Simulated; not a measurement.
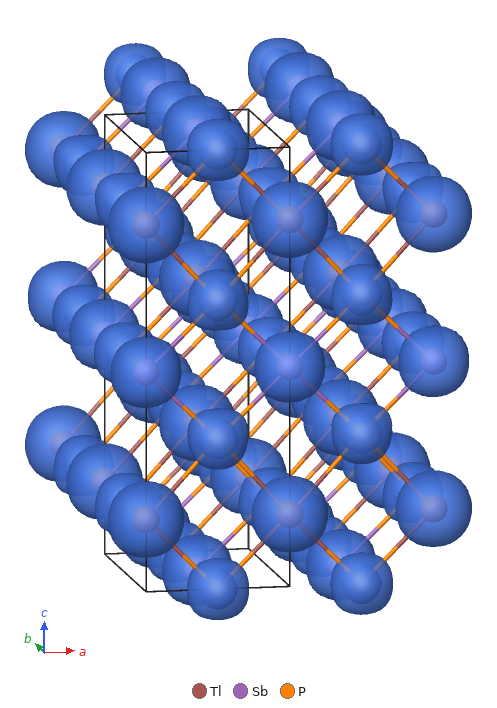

Figure. Tl2SbP3. Isosurface of the valence pseudo-density at 0.6 e/Å³ (blue), seen slightly off an axis. Sticks mark near contacts.

Space group Immm (the run itself found Imm2); a cell that goes back to a database of computed crystals (as listed there, or changed since), not necessarily the ambient phase; started from the Cu2GeS3-44 prototype, which need not be the ambient phase.

Level of theory: DFT, r2SCAN+rVV10, plane waves, PAW.

Core electrons are frozen (PAW), and the valence fields are smoothed inside the atomic spheres.

Q: What does this surface tell about the bonding?

A: At this value the density breaks into separate islands; it holds about 60 % of the electrons treated as valence (semicore included). It bridges none of the near contacts. It is pinched off along the sampled Sb–P (2.73 Å), Tl–P (2.79 Å), Sb–P (2.79 Å) and Tl–P (2.90 Å) contacts. On the grid the lowest density along these lines, outside the cores, is 0.38 e/Å³ (Sb–P, 2.73 Å), 0.32 e/Å³ (Tl–P, 2.79 Å), 0.34 e/Å³ (Sb–P, 2.79 Å) and 0.26 e/Å³ (Tl–P, 2.90 Å).

Cost: the r2SCAN+rVV10 relaxation behind this (6 atoms in its input) took 5.3 min of wall time on 2 threads of Arm Neoverse V2, with a peak memory of 1 GiB. Command: `dft run input.yaml --threads 2 --pin off --max-ram 2211MiB --backend cpu --events-out ev --progress --plain --runs-dir out`. The host was shared with other jobs. The program was a development build.
